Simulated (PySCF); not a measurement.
**What a change does: NMR shielding calculation on C5H8N2O2Si**

System: C5H8N2O2Si.
Method of run A: GIAO KT3/pcSseg-1 NMR shielding, non-relativistic, gas phase (PySCF 2.14.0).

The geometry comes from this level: PBE0-D3(BJ)/def2-SVP. Text and figures count atoms from 1; the logs count them from 0 in places.

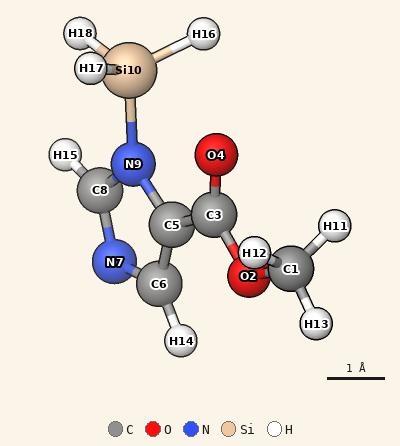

**Figure 1.** The structure (ball-and-stick view, seen at a tilt; atoms are numbered from 1 in the order of the input). Bond lengths as drawn: C–C 1.38 to 1.45 Å, C–H 1.09 to 1.10 Å, C–N 1.32 to 1.38 Å, C–O 1.22 to 1.42 Å, H–Si 1.48 to 1.50 Å and N–Si 1.80 Å.

Input, run A:
```
{"job": {"kind": "nmr", "xc": "KT3", "basis": "pcSseg-1", "pop": false}, "charge": 0, "multiplicity": 1}
C      3.187361     0.620459     0.179644
O      2.113172    -0.298068     0.065486
C      0.895356     0.229555     0.058629
O      0.672005     1.423008     0.142758
C     -0.171874    -0.746155    -0.060287
C     -0.228031    -2.121705    -0.173701
N     -1.520338    -2.528430    -0.255528
C     -2.236059    -1.425547    -0.193452
N     -1.480929    -0.299473    -0.073487
Si    -2.058468     1.406277     0.019777
H      3.179034     1.336831    -0.654762
H      3.120796     1.183343     1.122148
H      4.104530     0.021716     0.158270
H      0.609292    -2.817958    -0.198322
H     -3.325291    -1.383810    -0.231460
H     -1.619293     2.193941    -1.157338
H     -1.729534     2.024770     1.326612
H     -3.536923     1.198956    -0.059966
```

The first line tells a small driver script what to run in PySCF; the rest is the geometry in Å.

Command:
```bash
OMP_NUM_THREADS=1 python <driver script> task.json out
```

Hardware: 1 CPU thread, shared host.

Output (run A):
```
coarse grid: 16312 points
cycle   1  E = -753.5612621130  dE =  1.621e+00  |g| = 1.038e+00  |ddm| = 4.114e+00
cycle   2  E = -752.5983294788  dE =  9.629e-01  |g| = 2.316e+00  |ddm| = 3.104e+00
cycle   3  E = -753.7057351255  dE = -1.107e+00  |g| = 5.386e-01  |ddm| = 2.580e+00
cycle   4  E = -753.7617976297  dE = -5.606e-02  |g| = 1.885e-01  |ddm| = 5.414e-01
cycle   5  E = -753.7670957142  dE = -5.298e-03  |g| = 7.985e-02  |ddm| = 1.668e-01
cycle   6  E = -753.7682753921  dE = -1.180e-03  |g| = 3.669e-02  |ddm| = 9.560e-02
cycle   7  E = -753.7685670173  dE = -2.916e-04  |g| = 1.143e-02  |ddm| = 3.894e-02
cycle   8  E = -753.7685982616  dE = -3.124e-05  |g| = 2.676e-03  |ddm| = 1.262e-02
cycle   9  E = -753.7685997627  dE = -1.501e-06  |g| = 1.375e-03  |ddm| = 4.289e-03
final grid: 155344 points
cycle  10  E = -753.8370278797  dE = -3.271e-04  |g| = 2.198e-02  |ddm| = 8.674e-02
cycle  11  E = -753.8368459246  dE =  1.820e-04  |g| = 3.740e-02  |ddm| = 4.262e-02
cycle  12  E = -753.8370877377  dE = -2.418e-04  |g| = 8.179e-03  |ddm| = 3.190e-02
cycle  13  E = -753.8370987295  dE = -1.099e-05  |g| = 3.970e-03  |ddm| = 9.032e-03
cycle  14  E = -753.8371017604  dE = -3.031e-06  |g| = 7.072e-04  |ddm| = 3.024e-03
cycle  15  E = -753.8371018786  dE = -1.182e-07  |g| = 1.258e-04  |ddm| = 8.232e-04
cycle  16  E = -753.8371018797  dE = -1.115e-09  |g| = 1.041e-04  |ddm| = 2.095e-04
cycle  17  E = -753.8371018822  dE = -2.528e-09  |g| = 2.614e-05  |ddm| = 1.085e-04
cycle  18  E = -753.8371018824  dE = -1.749e-10  |g| = 5.600e-06  |ddm| = 2.933e-05
converged SCF energy = -753.8371018824

GIAO shielding tensors (ppm)
atom      isotropic    diamagn.    paramagn.     s11        s22        s33       span
  0 C      130.679     242.043    -111.364    102.148    114.836    175.053     72.905
  1 O      157.602     401.131    -243.529      0.202    234.884    237.721    237.519
  2 C       27.211     257.182    -229.971    -48.639     56.838     73.434    122.073
  3 O      -35.664     407.020    -442.684   -241.269   -139.338    273.615    514.884
  4 C       61.433     253.044    -191.611      8.204     58.523    117.571    109.367
  5 C       52.252     254.905    -202.653    -14.994     43.378    128.372    143.365
  6 N      -32.254     333.945    -366.199   -232.688    -84.303    220.229    452.918
  7 C       45.407     250.090    -204.683    -18.730     54.028    100.921    119.651
  8 N       80.407     333.480    -253.074    -15.076     76.064    180.232    195.309
  9 Si     420.513     881.766    -461.254    392.335    404.183    465.021     72.686
 10 H       27.346      28.654      -1.308     23.624     25.318     33.095      9.470
 11 H       27.376      28.614      -1.238     23.656     25.304     33.168      9.512
 12 H       27.681      27.209       0.472     23.954     26.172     32.916      8.962
 13 H       23.736      33.373      -9.637     20.624     23.734     26.851      6.227
 14 H       24.037      29.163      -5.126     20.003     24.662     27.445      7.442
 15 H       26.292      29.810      -3.518     22.539     25.388     30.949      8.411
 16 H       26.277      29.788      -3.511     22.522     25.378     30.930      8.408
 17 H       26.614      28.820      -2.207     22.554     26.182     31.105      8.551
```

For run B the input was changed thus:
```diff
-"xc": "KT3"
+"xc": "PBE0"
-"pop": false
```

How does run B compare with run A?

The total energies belong to different methods, so their difference says nothing on which is more stable or more accurate. The HOMO goes from −6.10 to −7.18 eV. The LUMO goes from −2.02 to −1.22 eV. The dipole moment goes from 2.16 to 2.32 D. Of all shieldings, the largest change is that of O4, by −20.8 ppm. The functional changes from KT3 to PBE0. Exact exchange removes part of the self-interaction error of semilocal functionals, which pushes filled and empty levels apart. The SCF takes 15 iterations against 18.

Output (run B):
```
coarse grid: 16312 points
cycle   1  E = -743.9027689317  dE =  1.838e+00  |g| = 8.888e-01  |ddm| = 4.078e+00
cycle   2  E = -743.5524861150  dE =  3.503e-01  |g| = 1.624e+00  |ddm| = 1.964e+00
cycle   3  E = -744.0409683055  dE = -4.885e-01  |g| = 2.496e-01  |ddm| = 1.407e+00
cycle   4  E = -744.0513168234  dE = -1.035e-02  |g| = 9.897e-02  |ddm| = 2.384e-01
cycle   5  E = -744.0529091359  dE = -1.592e-03  |g| = 2.401e-02  |ddm| = 6.724e-02
cycle   6  E = -744.0530050781  dE = -9.594e-05  |g| = 1.143e-02  |ddm| = 2.630e-02
cycle   7  E = -744.0530325529  dE = -2.747e-05  |g| = 2.843e-03  |ddm| = 1.123e-02
cycle   8  E = -744.0530343753  dE = -1.822e-06  |g| = 6.020e-04  |ddm| = 2.792e-03
final grid: 155344 points
cycle   9  E = -744.1282791279  dE = -2.453e-05  |g| = 1.366e-02  |ddm| = 3.354e-02
cycle  10  E = -744.1282283120  dE =  5.082e-05  |g| = 2.138e-02  |ddm| = 2.482e-02
cycle  11  E = -744.1283134648  dE = -8.515e-05  |g| = 2.549e-03  |ddm| = 1.624e-02
cycle  12  E = -744.1283146360  dE = -1.171e-06  |g| = 5.285e-04  |ddm| = 1.945e-03
cycle  13  E = -744.1283146839  dE = -4.783e-08  |g| = 1.549e-04  |ddm| = 4.834e-04
cycle  14  E = -744.1283146890  dE = -5.125e-09  |g| = 3.280e-05  |ddm| = 1.389e-04
cycle  15  E = -744.1283146892  dE = -2.058e-10  |g| = 1.460e-05  |ddm| = 4.190e-05
converged SCF energy = -744.1283146892

GIAO shielding tensors (ppm)
atom      isotropic    diamagn.    paramagn.     s11        s22        s33       span
  0 C      131.946     242.311    -110.365    103.038    116.005    176.794     73.756
  1 O      163.284     400.826    -237.542     -9.526    248.898    250.481    260.006
  2 C       16.189     255.014    -238.826    -68.826     42.651     74.741    143.566
  3 O      -56.421     406.496    -462.917   -288.709   -171.909    291.356    580.065
  4 C       53.713     253.480    -199.767     -8.081     51.951    117.269    125.350
  5 C       41.061     255.350    -214.288    -35.445     28.952    129.677    165.122
  6 N      -51.357     335.546    -386.903   -274.855   -109.453    230.237    505.091
  7 C       34.148     249.944    -215.797    -38.836     39.708    101.571    140.407
  8 N       72.412     333.927    -261.514    -32.636     65.315    184.557    217.193
  9 Si     403.337     879.446    -476.109    373.344    388.000    448.666     75.322
 10 H       27.289      28.283      -0.994     23.445     25.257     33.163      9.719
 11 H       27.318      28.251      -0.933     23.477     25.237     33.240      9.763
 12 H       27.509      27.034       0.475     23.454     25.986     33.086      9.632
 13 H       23.421      32.411      -8.990     20.122     23.308     26.834      6.712
 14 H       23.791      28.808      -5.017     19.561     24.448     27.365      7.804
 15 H       26.111      29.351      -3.239     22.304     25.183     30.847      8.543
 16 H       26.095      29.332      -3.238     22.286     25.172     30.827      8.541
 17 H       26.432      28.720      -2.287     22.243     26.012     31.041      8.798
```

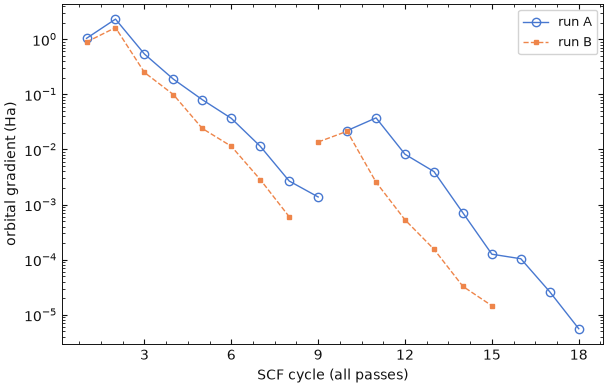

**Figure 2.** Convergence of the two runs: orbital gradient against the SCF cycle. A break in a curve parts two SCF passes (coarse and final grid). Run A takes 18 cycles in all, and run B takes 15.

The two runs side by side:

| quantity | run A | run B |
| --- | --- | --- |
| outcome | converged | converged |
| total energy (hartree) | −753.837102 | −744.128315 |
| HOMO (eV) | −6.10 | −7.18 |
| LUMO (eV) | −2.02 | −1.22 |
| dipole moment (D) | 2.16 | 2.32 |
| shielding of C3 (ppm) | 27.2 | 16.2 |
| shielding of O4 (ppm) | −35.7 | −56.4 |
| shielding of C6 (ppm) | 52.3 | 41.1 |
| shielding of N7 (ppm) | −32.3 | −51.4 |
| shielding of C8 (ppm) | 45.4 | 34.1 |
| shielding of N9 (ppm) | 80.4 | 72.4 |
| shielding of Si10 (ppm) | 420.5 | 403.3 |
| SCF iterations | 18 | 15 |
| basis functions | 217 | 217 |
| wall time (shared host) | 48 s | 35 s |

Hardware used for the timed runs behind this: one thread of Arm Neoverse V2. The machines were shared with other jobs.
